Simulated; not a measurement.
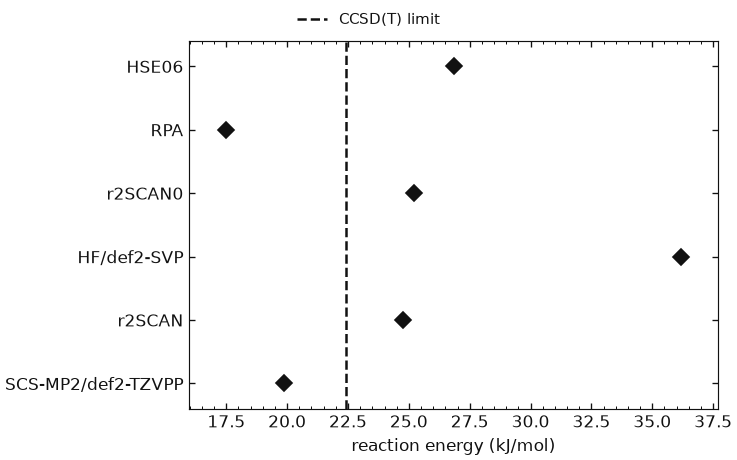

Electronic reaction energy of BSiNH₄O (OB1N[SiH2]1) + SnBrF ([F][Sn][Br]) [singlet] → BSiNH₃F (FB1N[SiH2]1) + SnHOBr ([OH][Sn][Br]) [singlet] (SMILES in brackets) at several levels (functionals in def2-TZVPP unless a basis is named), isolated molecules at PBE0-D4 triple-zeta geometries, minima by their frequencies, no zero-point or thermal terms. The line is frozen-core CCSD(T) at the basis limit (MP2 extrapolated from triple and quadruple zeta, plus CCSD(T) less MP2 in a smaller set). RPA holds a correlation term that converges slowly with the basis, so part of the distance to the limit is basis error. The distance of HF/def2-SVP and SCS-MP2/def2-TZVPP to the limit includes basis error. Core potentials past Kr.

Which level comes closest to the line (CCSD(T) limit), and which misses most?

Answer. Closest r2SCAN (24.8 kJ/mol), against 22.4 kJ/mol; farthest HF/def2-SVP (36.2 kJ/mol).

What do zero-point energy and temperature add?

Answer. Zero-point change −1.4 kJ/mol; at 298.15 K and 1 bar the CCSD(T) limit plus thermal terms gives an enthalpy of reaction of 21.2 and a free energy of 20.9 kJ/mol (harmonic PBE0-D4 modes, ideal gas).

Note: no scalar relativity up to krypton; outer-core shells are correlated without core-valence functions, which makes the correlated values less sure; spin-orbit coupling is left out, and with Sn it can shift these values.
